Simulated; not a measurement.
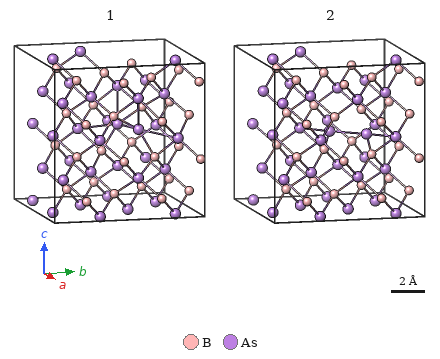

Two geometries of a defect cell of composition B32As33 (cell charge −2), drawn at one scale. One is the start of a relaxation, the other its converged end. The picture is a ball-and-stick view of the cell of the calculation (origin shifted), seen slightly off an axis.

Theory: DFT, PBEsol, PAW, plane waves. Set-up: plane-wave cutoff 420 eV; k-point mesh 1 × 1 × 1; mesh shifted by (0.25, 0.25, 0.25); collinear spin; atoms relaxed in a fixed cell; force threshold 0.03 eV/Å; at most 80 steps.

Which geometry has the lower energy?

Answer. Structure 1 is the relaxed one. The largest move is that of an As atom, 0.67 Å roughly along [0 1 1]. By element the largest moves are As 0.67 Å, B 0.38 Å. The lattice vectors keep their values. Among the contacts that change: As–B 1.209 → 1.974 Å, As–B 1.282 → 1.969 Å, As–As 2.913 → 3.517 Å, As–As 2.955 → 3.512 Å. New bonds form, among them: As–B (2.43 → 2.01 Å), As–B (2.44 → 2.00 Å). Bond angles that change, for instance: As–As–As 179.0° → 145.3°, As–As–As 178.2° → 144.8°, As–B–As 123.5° → 105.5°. The energy falls by 30.992 eV per cell of the calculation in 9 geometry steps. Largest force component: 69 eV/Å at the start, 0.028 eV/Å at the end. The run took 14 s on 1 × NVIDIA GB300 Max-Q with 8 threads of Arm Neoverse-V2, peak memory 2 GiB.

Limits of the set-up: the cell is charged, on a uniform background, and energies carry no finite-size correction.
